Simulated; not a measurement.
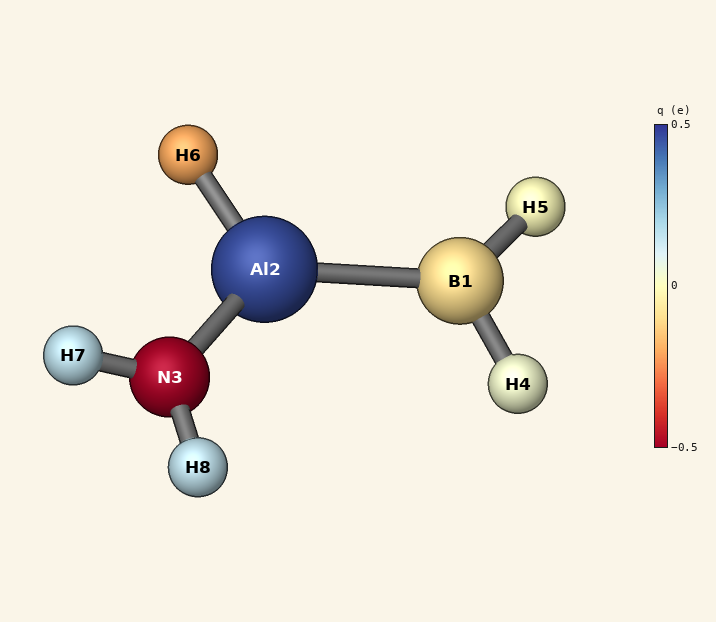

Atoms are coloured by their Mulliken charges. Geometry: atoms displaced at random (about 0.1 Å) from a stationary point of GFN2-xTB. Properties computed with RKS ωB97X-V/def2-TZVPP.

Which atom carries the highest charge (most positive or least negative)?

Answer. Al2 (0.46 e).

And the lowest?

Answer. N3 (−0.49 e).

List the Mulliken charges.

```json
{"atom": "B1", "value (e)": "−0.10"}
{"atom": "Al2", "value (e)": "0.46"}
{"atom": "N3", "value (e)": "−0.49"}
{"atom": "H4", "value (e)": "0.03"}
{"atom": "H5", "value (e)": "−0.01"}
{"atom": "H6", "value (e)": "−0.20"}
{"atom": "H7", "value (e)": "0.16"}
{"atom": "H8", "value (e)": "0.15"}
```

Mulliken values depend strongly on the basis set and can even reverse the polarity of a bond.

Cost: the wB97X-V/def2-TZVPP run behind this (8 atoms in its input) took 4.1 s on 4 threads (processor not recorded). The program was a development build.
